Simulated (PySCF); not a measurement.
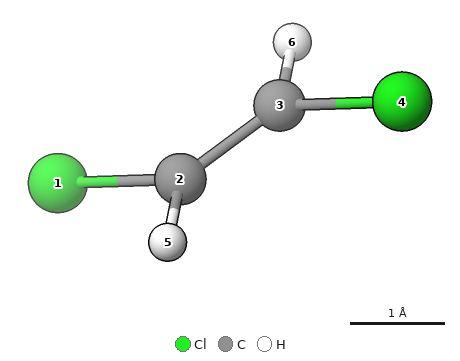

C₂H₂Cl₂, before the relaxation. The picture is a ball-and-stick view, seen from a free direction.

The start comes from MMFF94s.

These are results of PySCF 2.14.0, density-fitted response routines, PBE0-D3(BJ)/def2-SVP geometry optimisation, gas phase, not measurements.

```xyz
6

Cl    2.1168    0.3477   -0.0019
C     0.5581   -0.3618    0.0008
C    -0.5581    0.3618   -0.0008
Cl   -2.1168   -0.3477    0.0019
H     0.5907   -1.4436    0.0039
H    -0.5907    1.4436   -0.0039
```

**Where does the relaxation end?**

The largest moves after the best rigid fit, 0.031 Å, are those of H5 and H6. Largest moves by element: H 0.031 Å, Cl 0.022 Å, C 0.001 Å. Among the contacts that change: C2–H5 1.082 → 1.092 Å, C3–Cl4 1.713 → 1.719 Å. Among the angles between lasting bonds that change: Cl4–C3–H6 112.7° → 115.1°. Over 4 geometry steps the energy falls by 1.44 kJ/mol.

Final geometry:

```xyz
6

Cl    2.1155    0.3699   -0.0020
C     0.5596   -0.3618    0.0008
C    -0.5596    0.3618   -0.0008
Cl   -2.1155   -0.3699    0.0020
H     0.5616   -1.4540    0.0040
H    -0.5616    1.4540   -0.0040
```

Time and hardware: the PBE0-D3(BJ)/def2-SVP geometry optimisation behind this (6 atoms in its input) took 6.9 s of wall time on one thread of Arm Neoverse V2, with a peak memory of 0.31 GiB. The host was shared with other jobs.
